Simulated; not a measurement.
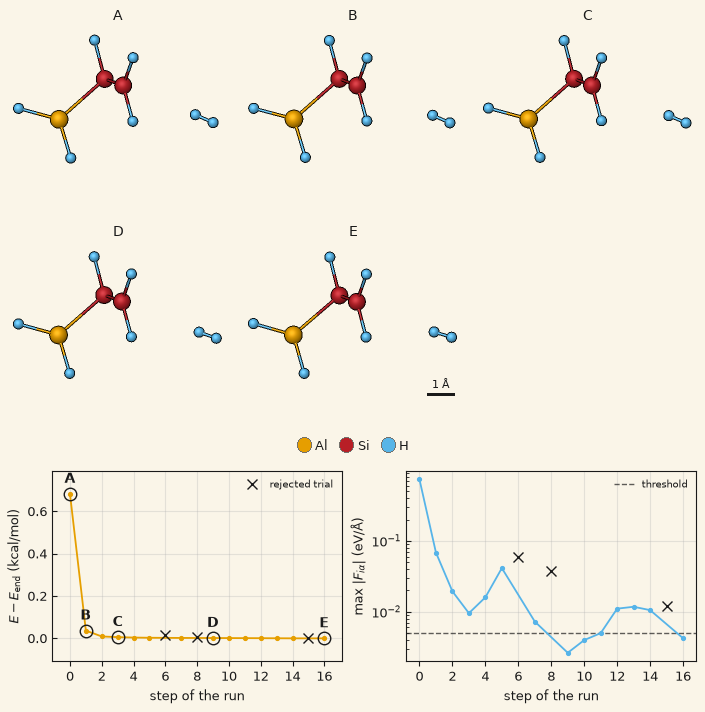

Frames of a relaxation of AlSi2H7, marked on the history of the run. Style: ball-and-stick. Shown face on.

All numbers below come from RKS PBE0-D4/def2-TZVP.

Input
```yaml
crystal:
  periodic: [false, false, false]
  atoms:
    - {symbol: Al, position_ang: [-1.879940, 0.864604, -0.314073]}
    - {symbol: Si, position_ang: [0.501029, 0.834035, -0.712364]}
    - {symbol: Si, position_ang: [0.535335, -0.323489, 1.171751]}
    - {symbol: H, position_ang: [-2.652837, -0.537310, -0.281067]}
    - {symbol: H, position_ang: [-2.646005, 2.270560, -0.263648]}
    - {symbol: H, position_ang: [1.263012, 2.092915, -0.331484]}
    - {symbol: H, position_ang: [1.889027, -2.655256, -0.693950]}
    - {symbol: H, position_ang: [1.398034, -0.128675, 2.394079]}
    - {symbol: H, position_ang: [-0.226236, -1.614874, 1.299208]}
    - {symbol: H, position_ang: [2.124032, -3.383493, -0.605885]}
basis:
  gaussian: {orbitals: def2-TZVP}
hamiltonian: {xc: pbe0, dispersion: d4}
relax: {f_tol: 0.005, max_steps: 200}
```

Run as
```bash
dft run in.yaml --threads 2 --pin off --events-out ev --progress --plain --max-ram 4352MiB
```

### Describe the path.

The energy falls by 0.68 kcal/mol in 13 accepted moves (16 points after the start). The largest force component goes from 0.74 to 0.0042 eV/Å. The line search rejected the trial steps at points 6, 8, 15 of the run, counted from 0. The forces were under the threshold at step 9 (counted from 0), but the run went on from there. The atom that moves furthest after the best rigid fit is H7 (0.17 Å). By element the largest moves are H 0.17 Å, Si 0.05 Å, Al 0.03 Å. Near-neighbour distances that change, for instance: Si2–Si3 2.212 → 2.186 Å, H7–H10 0.770 → 0.747 Å, Si2–H6 1.520 → 1.500 Å, Si3–H8 1.509 → 1.489 Å. The run took 48 s on 2 threads of Arm Neoverse V2 (shared host). From step 0 to 1: H7 moves most (0.09 Å), energy −0.65 kcal/mol. From step 1 to 3: H7 moves most (0.05 Å), energy −0.03 kcal/mol. From step 3 to 9: H7 moves most (0.04 Å), energy 0.00 kcal/mol. From step 9 to 16: H10 moves most (0.04 Å), energy 0.00 kcal/mol.

```json
{"step": "0", "E − E(0), kcal/mol": "0.00", "largest force component, eV/Å": "0.7359", "note": ""}
{"step": "1", "E − E(0), kcal/mol": "-0.65", "largest force component, eV/Å": "0.0684", "note": ""}
{"step": "2", "E − E(0), kcal/mol": "-0.67", "largest force component, eV/Å": "0.0194", "note": ""}
{"step": "3", "E − E(0), kcal/mol": "-0.68", "largest force component, eV/Å": "0.0095", "note": ""}
{"step": "4", "E − E(0), kcal/mol": "-0.68", "largest force component, eV/Å": "0.0160", "note": ""}
{"step": "5", "E − E(0), kcal/mol": "-0.68", "largest force component, eV/Å": "0.0413", "note": ""}
{"step": "6", "E − E(0), kcal/mol": "-0.67", "largest force component, eV/Å": "0.0590", "note": "rejected"}
{"step": "7", "E − E(0), kcal/mol": "-0.68", "largest force component, eV/Å": "0.0073", "note": ""}
{"step": "8", "E − E(0), kcal/mol": "-0.67", "largest force component, eV/Å": "0.0374", "note": "rejected"}
{"step": "9", "E − E(0), kcal/mol": "-0.68", "largest force component, eV/Å": "0.0026", "note": ""}
{"step": "10", "E − E(0), kcal/mol": "-0.68", "largest force component, eV/Å": "0.0040", "note": ""}
{"step": "11", "E − E(0), kcal/mol": "-0.68", "largest force component, eV/Å": "0.0050", "note": ""}
{"step": "12", "E − E(0), kcal/mol": "-0.68", "largest force component, eV/Å": "0.0111", "note": ""}
{"step": "13", "E − E(0), kcal/mol": "-0.68", "largest force component, eV/Å": "0.0118", "note": ""}
{"step": "14", "E − E(0), kcal/mol": "-0.68", "largest force component, eV/Å": "0.0105", "note": ""}
{"step": "15", "E − E(0), kcal/mol": "-0.68", "largest force component, eV/Å": "0.0122", "note": "rejected"}
{"step": "16", "E − E(0), kcal/mol": "-0.68", "largest force component, eV/Å": "0.0042", "note": ""}
```

Limits of the set-up: the start holds two separate molecules, 3.1 Å apart at their closest, whose relative position is a soft coordinate.
